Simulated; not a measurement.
**Geometry relaxation, with input and output: Sb**

The run: geometry relaxation of Sb (1 atom in the cell). Method and program: DFT, PBEsol, plane waves, PAW, no spin polarisation.

The structure was built on a prototype by a generator; it need not be a known phase.

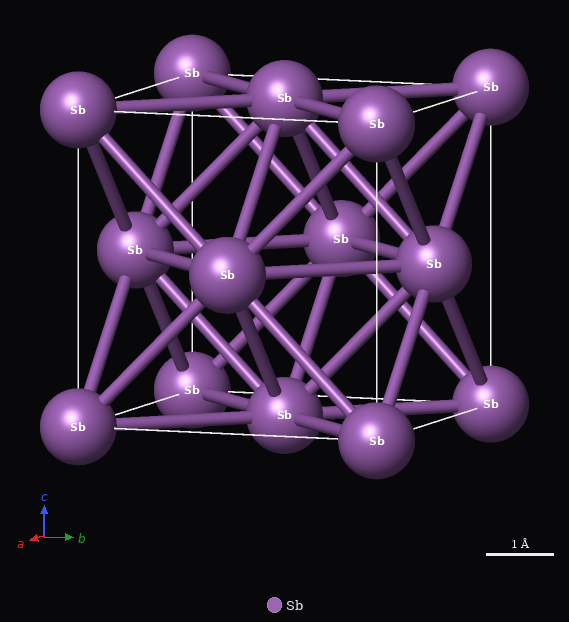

Figure 1. The structure as given in the input (ball-and-stick view of the cell 4 times as large as that of the calculation, set on its symmetry axes, seen slightly off an axis). Near neighbours in the crystal (not all of them lie inside the picture): Sb has 12 Sb at 3.41 Å.

Key numbers

```csv
quantity,value
outcome,converged
space group (tolerance 0.01 Å),Fm-3m (225)
electrons treated,15
free energy,−6407.8273 eV
Fermi energy,11.963 eV
pressure,0.00 GPa
final volume,26.20 Å³
largest force (length of the vector) at the end,under 0.001 eV/Å
final cell,"a = 3.334 Å, b = 3.334 Å, c = 3.334 Å, α = 60.00°, β = 60.00°, γ = 60.00°"
hardware,"1 thread of Arm Neoverse V1, 24 GiB of memory available, shared host"
wall time,12 s
peak memory,0.37 GiB
```

Settings chosen away from the usual ones: basis.xc_grid = 4.

Input
```yaml
crystal:
  lattice:
    - [0.0, 2.4101422642, 2.4101422642]
    - [2.4101422642, 0.0, 2.4101422642]
    - [2.4101422642, 2.4101422642, 0.0]
  atoms:
    - { symbol: Sb, position: [0.0, 0.0, 0.0] }
kpoints:
  mp_grid: { grid: [16, 16, 16] }
scf:
  occupations: { method: fermi_dirac, width: 0.1 }
hamiltonian:
  xc: pbesol
  pseudopotentials: { kind: paw }
output:
  forces: true
  stress: true
relax:
  f_tol: 0.005
  max_steps: 40
  cell: {}
basis:
  xc_grid: 4
```

Launched with:
```bash
dft run input.yaml --threads 1 --pin off --max-ram 3584MiB --backend cpu --events-out ev --progress --plain --runs-dir out
```

Log
```
Engine: dft, aarch64-unknown-linux-gnu
Pseudopotentials: kind: paw
Pseudopotential: Sb, paw, valence charge 15, recommended cutoff 420 eV (normal), Sb.paw
Functional definition: PBEsol
  exchange = pbesol_x
  correlation = pbesol_c
Crystal: 1 atoms, lattice volume = 28.000 Å³
Basis set: ecut = 420 eV, 537 PW (Γ), exchange–correlation on 96×96×96 points (64 copies of the dense FFT grid, shifted against one another)
Bands: 12, of which v1, the nominal top of the filled ones, is band 8 counted from 1 (7 counted from 0)
Symmetry: 48 space group operations
Space group: Fm-3m (ITA 225), of the structure as read, at distance tolerance 3.0e-5 Å
k-points: 145 of 4096
Non-local potential: Sb, projectors of the file, l = 0: 2, l = 1: 2, l = 2: 2, l = 3: 2
PAW form: soft (Blöchl's): semilocal exchange-correlation on the pseudo side does not see the compensation charge
PAW frozen core: Sb, regenerated for the run's functional, and the local potential with it (the file was generated under x = pbe(κ = 0.804, μ = 0.2195149727645171), c = pbe(β = 0.06672455060314922))
PAW one-centre angular grid: Sb, 590 points (default); XC on 64 Gauss nodes
Initial density: superposition of atomic densities (neutral atoms: chi_scale 0, normalization atom), corrected by the library's trained network
Initial wavefunctions: pseudopotential atomic-orbital guess
Functional: x = pbesol(κ = 0.804, μ = 0.12345679012345678), c = pbesol(β = 0.046)
SCF iter   1: F=—  HF=-6407.805534 eV  |F-HF|=—  |Δ(HF+E_count)|=         —  Δρ=2.22e-3  dr2=6.83e-4  ethr=1.77e-3  ⟨swp⟩=5.0  Hψ=10108  notcnv=0
preconditioner: auto → none  [metal: Δε(μ)=0.036 eV  Ē_g=12.294 eV  σ=0.100 eV  W_gap=0.09  n_scr=8 (ndim 8)  ℏωp=15.7 eV  f_vac=0.000  D(μ)=0.82/eV (n_scr^D=8)  sad-step TF]
SCF iter   2: F=—  HF=-6407.804662 eV  |F-HF|=—  |Δ(HF+E_count)|=   8.71e-4  Δρ=1.42e-3  dr2=3.50e-4  ethr=4.55e-6  ⟨swp⟩=2.8  Hψ=4057  notcnv=0
SCF iter   3: F=—  HF=-6407.804657 eV  |F-HF|=—  |Δ(HF+E_count)|=   4.91e-6  Δρ=8.63e-4  dr2=1.62e-4  ethr=2.34e-6  ⟨swp⟩=2.0  Hψ=2788  notcnv=0
SCF iter   4: F=—  HF=-6407.804543 eV  |F-HF|=—  |Δ(HF+E_count)|=   1.14e-4  Δρ=3.05e-4  dr2=2.17e-5  ethr=1.08e-6  ⟨swp⟩=2.0  Hψ=2627  notcnv=0
SCF iter   5: F=—  HF=-6407.804527 eV  |F-HF|=—  |Δ(HF+E_count)|=   1.61e-5  Δρ=6.78e-5  dr2=8.84e-7  ethr=1.45e-7  ⟨swp⟩=2.0  Hψ=2784  notcnv=0
SCF iter   6: F=-6407.804527 eV  HF=-6407.804527 eV  |F-HF|=4.93e-10  |Δ(HF+E_count)|=   7.54e-7  Δρ=2.15e-6  dr2=7.48e-10  ethr=6.67e-10  ⟨swp⟩=3.7  Hψ=6934  notcnv=0
SCF 1 converged in 6 iterations: F = -6407.804527 eV  dr2 = 7.48e-10
  greatest PAW one-centre occupation: 0.996 electrons in one spin orbital (limit 2), on the Sb atom at site 0 (counted from 0), in its partial waves of l = 2
relax step   1: F+E_penalty+E_count = -6407.80452657 eV  Δ(F+E_penalty+E_count) = +0.000e0 eV  max|allowed force component| = 0.000e0 eV/Å  Δτ_max = 0.0000 Å  P = -3.808 GPa  Ω = 28.000 Å³  (6 SCF iters, dr2 threshold 1.00e-7 eV, accepted)
Crystal: 1 atoms, lattice volume = 25.700 Å³
Basis set: ecut = 420 eV, 531 PW (Γ), exchange–correlation on 96×96×96 points (64 copies of the dense FFT grid, shifted against one another)
Initial density: handed on by an earlier stage of this run
Initial wavefunctions: those handed on with the density
iter 1 solved again at ethr=4.68e-7 eV; its pass at ethr=3.10e-3 eV (dr2=7.01e-5 eV) is discarded
SCF iter   1: F=—  HF=-6407.825732 eV  |F-HF|=—  |Δ(HF+E_count)|=         —  Δρ=6.73e-4  dr2=6.94e-5  ethr=4.68e-7  ⟨swp⟩=2.6  Hψ=16590  notcnv=0
preconditioner: auto → none  [metal: Δε(μ)=0.063 eV  Ē_g=12.849 eV  σ=0.100 eV  W_gap=0.15  n_scr=8 (ndim 8)  ℏωp=16.4 eV  f_vac=0.000  D(μ)=0.77/eV (n_scr^D=8)]
SCF iter   2: F=—  HF=-6407.825797 eV  |F-HF|=—  |Δ(HF+E_count)|=   6.53e-5  Δρ=3.46e-4  dr2=1.69e-5  ethr=4.62e-7  ⟨swp⟩=1.0  Hψ=1740  notcnv=0
SCF iter   3: F=—  HF=-6407.825821 eV  |F-HF|=—  |Δ(HF+E_count)|=   2.40e-5  Δρ=2.13e-5  dr2=9.27e-8  ethr=1.13e-7  ⟨swp⟩=1.3  Hψ=1811  notcnv=0
SCF iter   4: F=-6407.825821 eV  HF=-6407.825821 eV  |F-HF|=1.23e-9  |Δ(HF+E_count)|=   6.65e-8  Δρ=5.07e-6  dr2=4.31e-9  ethr=6.18e-10  ⟨swp⟩=3.0  Hψ=6564  notcnv=0
SCF 2 converged in 4 iterations: F = -6407.825821 eV  dr2 = 4.31e-9
  greatest PAW one-centre occupation: 0.997 electrons in one spin orbital (limit 2), on the Sb atom at site 0 (counted from 0), in its partial waves of l = 2
relax step   2: F+E_penalty+E_count = -6407.82582091 eV  Δ(F+E_penalty+E_count) = -2.129e-2 eV  max|allowed force component| = 0.000e0 eV/Å  Δτ_max = 0.0000 Å  P = +1.341 GPa  Ω = 25.700 Å³  energy of the carried Pulay correction = +5.621e-4 eV  (4 SCF iters, dr2 threshold 1.00e-7 eV, accepted)
Crystal: 1 atoms, lattice volume = 26.262 Å³
iter 1 solved again at ethr=4.11e-8 eV; its pass at ethr=3.10e-3 eV (dr2=6.17e-6 eV) is discarded
SCF iter   1: F=—  HF=-6407.827693 eV  |F-HF|=—  |Δ(HF+E_count)|=         —  Δρ=1.85e-4  dr2=5.32e-6  ethr=4.11e-8  ⟨swp⟩=2.8  Hψ=16304  notcnv=0
preconditioner: auto → none  [metal: Δε(μ)=0.030 eV  Ē_g=12.711 eV  σ=0.100 eV  W_gap=0.07  n_scr=8 (ndim 8)  ℏωp=16.2 eV  f_vac=0.000  D(μ)=0.78/eV (n_scr^D=8)]
SCF iter   2: F=—  HF=-6407.827697 eV  |F-HF|=—  |Δ(HF+E_count)|=   4.83e-6  Δρ=9.52e-5  dr2=1.30e-6  ethr=3.55e-8  ⟨swp⟩=1.0  Hψ=1740  notcnv=0
SCF iter   3: F=-6407.827699 eV  HF=-6407.827699 eV  |F-HF|=1.21e-8  |Δ(HF+E_count)|=   1.77e-6  Δρ=6.43e-6  dr2=8.09e-9  ethr=6.67e-10  ⟨swp⟩=3.4  Hψ=6065  notcnv=0
SCF 3 converged in 3 iterations: F = -6407.827699 eV  dr2 = 8.09e-9
relax step   3: F+E_penalty+E_count = -6407.82769914 eV  Δ(F+E_penalty+E_count) = -1.878e-3 eV  max|allowed force component| = 0.000e0 eV/Å  Δτ_max = 0.0000 Å  P = -0.159 GPa  Ω = 26.262 Å³  energy of the carried Pulay correction = +4.204e-4 eV  (3 SCF iters, dr2 threshold 1.00e-7 eV, accepted)
Crystal: 1 atoms, lattice volume = 26.201 Å³
iter 1 solved again at ethr=1.97e-9 eV; its pass at ethr=3.10e-3 eV (dr2=2.95e-7 eV) is discarded
SCF iter   1: F=—  HF=-6407.827746 eV  |F-HF|=—  |Δ(HF+E_count)|=         —  Δρ=1.95e-5  dr2=5.66e-8  ethr=1.97e-9  ⟨swp⟩=3.1  Hψ=14765  notcnv=0
preconditioner: auto → none  [metal: Δε(μ)=0.027 eV  Ē_g=12.726 eV  σ=0.100 eV  W_gap=0.07  n_scr=8 (ndim 8)  ℏωp=16.2 eV  f_vac=0.000  D(μ)=0.78/eV (n_scr^D=8)]
SCF iter   2: F=-6407.827746 eV  HF=-6407.827746 eV  |F-HF|=1.53e-8  |Δ(HF+E_count)|=   4.18e-8  Δρ=9.28e-6  dr2=1.31e-8  ethr=3.77e-10  ⟨swp⟩=4.0  Hψ=4814  notcnv=0
SCF 4 converged in 2 iterations: F = -6407.827746 eV  dr2 = 1.31e-8
relax step   4: F+E_penalty+E_count = -6407.82774561 eV  Δ(F+E_penalty+E_count) = -4.647e-5 eV  max|allowed force component| = 0.000e0 eV/Å  Δτ_max = 0.0000 Å  P = -0.005 GPa  Ω = 26.201 Å³  energy of the carried Pulay correction = +4.356e-4 eV  (2 SCF iters, dr2 threshold 6.35e-8 eV, accepted)
Initial wavefunctions: pseudopotential atomic-orbital guess (no wavefunctions were taken with the density)
iter 1 solved again at ethr=2.48e-7 eV; its pass at ethr=3.10e-3 eV (dr2=3.72e-5 eV) is discarded
SCF iter   1: F=—  HF=-6407.827259 eV  |F-HF|=—  |Δ(HF+E_count)|=         —  Δρ=7.55e-5  dr2=2.02e-7  ethr=2.48e-7  ⟨swp⟩=2.9  Hψ=14370  notcnv=0
preconditioner: auto → none  [metal: Δε(μ)=0.027 eV  Ē_g=12.727 eV  σ=0.100 eV  W_gap=0.07  n_scr=8 (ndim 8)  ℏωp=16.2 eV  f_vac=0.000  D(μ)=0.78/eV (n_scr^D=8)]
SCF iter   2: F=—  HF=-6407.827259 eV  |F-HF|=—  |Δ(HF+E_count)|=   5.43e-7  Δρ=3.69e-5  dr2=4.49e-8  ethr=1.35e-9  ⟨swp⟩=2.3  Hψ=2756  notcnv=0
SCF iter   3: F=—  HF=-6407.827260 eV  |F-HF|=—  |Δ(HF+E_count)|=   9.39e-8  Δρ=1.61e-6  dr2=1.89e-10  ethr=2.99e-10  ⟨swp⟩=2.6  Hψ=2552  notcnv=0
SCF iter   4: F=-6407.827260 eV  HF=-6407.827260 eV  |F-HF|=3.64e-12  |Δ(HF+E_count)|=  1.78e-10  Δρ=1.34e-7  dr2=3.38e-12  ethr=1.00e-12  ⟨swp⟩=5.8  Hψ=6271  notcnv=0
SCF 5 converged in 4 iterations: F = -6407.827260 eV  dr2 = 3.38e-12
relax step   5: F+E_penalty+E_count = -6407.82725951 eV  Δ(F+E_penalty+E_count) = +4.861e-4 eV  max|allowed force component| = 0.000e0 eV/Å  Δτ_max = 0.0000 Å  P = +0.000 GPa  Ω = 26.201 Å³  stress off target by 4.61e-4 GPa  SCF on the basis re-selected at this cell (its energy is not comparable with the rows above)  (4 SCF iters)
```

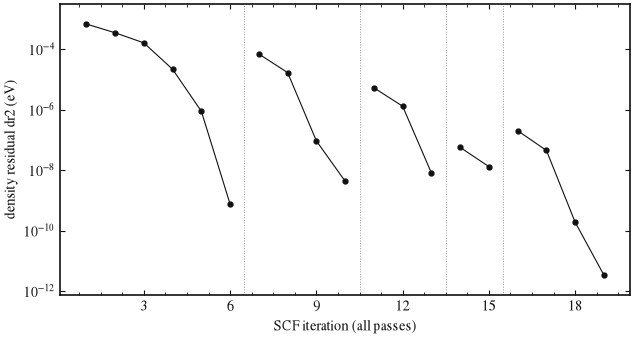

Figure 2. Convergence of the self-consistent field: density residual dr2 against the SCF iteration. The dotted lines part the SCF passes of the relaxation: geometry steps, rejected trials and re-solves on a re-selected basis. The 5 passes take 2 to 6 iterations each, 19 in all.

```
basis re-selected at this cell: Δ(F+E_penalty+E_count) = +4.861e-4 eV, ΔP = +0.006 GPa vs the last step (what re-selecting the basis moved, of the pressure what is left beyond the Pulay correction that the steps carried, after the strain that the cell walked since its last selection, with what the two solves' SCF thresholds leave and, on support functions, any second-order correction that the steps lacked; it is no measure of the basis error at this ecutwfc). This SCF's stress stands 4.61e-4 GPa from its target on what of the cell is left free (relax.cell.stress_tol is 5.00e-2 GPa) and its largest allowed force component is 0.00e0 eV/Å (relax.f_tol is 5.00e-3 eV/Å): within both
SCF converged after 4 iterations
Free energy (F): -6407.827260 eV
Harris-Foulkes:  -6407.827260 eV  (|F-HF|=3.64e-12)
Internal energy: -6407.802289 eV  (E = F + TS)
E sigma→0 (E₀):  -6407.814774 eV
Entropy (-TS):   -0.024971 eV (-24.971 meV/atom)
Fermi energy:    11.963450 eV
--- Per-component energies (eV) ---
  E_band       = -139.447238
  E_kinetic    = 207.416304
  E_local      = -1413.243951  (includes V_loc(G=0)·N_el)
  E_nonlocal   = 363.387206
  E_hartree    = 646.183594
  E_xc         = -137.863817
  E_vxc        = -97.068768  (∫ρ·V_xc dr)
  E_paw        = -4498.688160  (= ΣΔE_a)
  E_vpaw       = -492.305124  (= ΣTr[D̂ρ^β])
  E_aug_tail   = -0.000002  (compensation charges beyond the density's cutoff)
  E_ewald      = -1575.325320
  E_core_change = 0.331857  (= ΣΔE_core)
  E_smearing   = -0.024971  (= −TS)
  E_closure    = 0.000000  (closes the sum)
  Σ components = -6407.827260   (vs F -6407.827260, Δ=0.00e0)
--- Forces (eV/Å), atoms counted from 1 ---
  atom   1  Sb    -0.00000000     0.00000000     0.00000000
  max |Σ_I F_I| component: 6.57e-32 eV/Å
--- Stress (GPa, compression-positive) ---
        0.000461       0.000000       0.000000
       -0.000000       0.000461       0.000000
        0.000000      -0.000000       0.000461
  P = ⅓ Tr σ = 0.0005 GPa (0.005 kbar)
--- Relaxed structure (4 steps of the walk, 4 accepted, 1 SCFs on fresh bases) ---
  F+E_penalty+E_count = -6407.82725951 eV   max|allowed force component| = 0.000e0 eV/Å   (the final SCF, on the basis selected at the relaxed cell)
  cell:  # Å, volume = 26.2012 Å³
    - [2.496732296118839e-33, 2.3573840928556584, 2.3573840928556584]
    - [2.3573840928556584, 2.1655331139806255e-33, 2.3573840928556584]
    - [2.3573840928556584, 2.3573840928556584, -2.2929174148030163e-34]
  atoms:
    - { symbol: Sb, position: [0.0, 0.0, 0.0] }
```

Trajectory as extended XYZ (Å, eV, eV/Å), 5 frames, from step=1 to step=5
```
1
Lattice="0.0000 2.4101 2.4101 2.4101 0.0000 2.4101 2.4101 2.4101 0.0000" Properties=species:S:1:pos:R:3:forces:R:3 step=1 energy=-6407.80453 pressure_GPa=-3.81
Sb    0.0000    0.0000    0.0000    0.0000   0.0000   0.0000
1
Lattice="0.0000 2.3423 2.3423 2.3423 0.0000 2.3423 2.3423 2.3423 0.0000" Properties=species:S:1:pos:R:3:forces:R:3 step=2 energy=-6407.82582 pressure_GPa=1.34
Sb    0.0000    0.0000    0.0000    0.0000   0.0000   0.0000
1
Lattice="0.0000 2.3592 2.3592 2.3592 0.0000 2.3592 2.3592 2.3592 0.0000" Properties=species:S:1:pos:R:3:forces:R:3 step=3 energy=-6407.82770 pressure_GPa=-0.16
Sb    0.0000    0.0000    0.0000    0.0000   0.0000   0.0000
1
Lattice="0.0000 2.3574 2.3574 2.3574 0.0000 2.3574 2.3574 2.3574 0.0000" Properties=species:S:1:pos:R:3:forces:R:3 step=4 energy=-6407.82775 pressure_GPa=-0.01
Sb    0.0000    0.0000    0.0000    0.0000   0.0000   0.0000
1
Lattice="0.0000 2.3574 2.3574 2.3574 0.0000 2.3574 2.3574 2.3574 0.0000" Properties=species:S:1:pos:R:3:forces:R:3 step=5 energy=-6407.82726 pressure_GPa=0.00
Sb    0.0000    0.0000    0.0000    0.0000   0.0000   0.0000
```
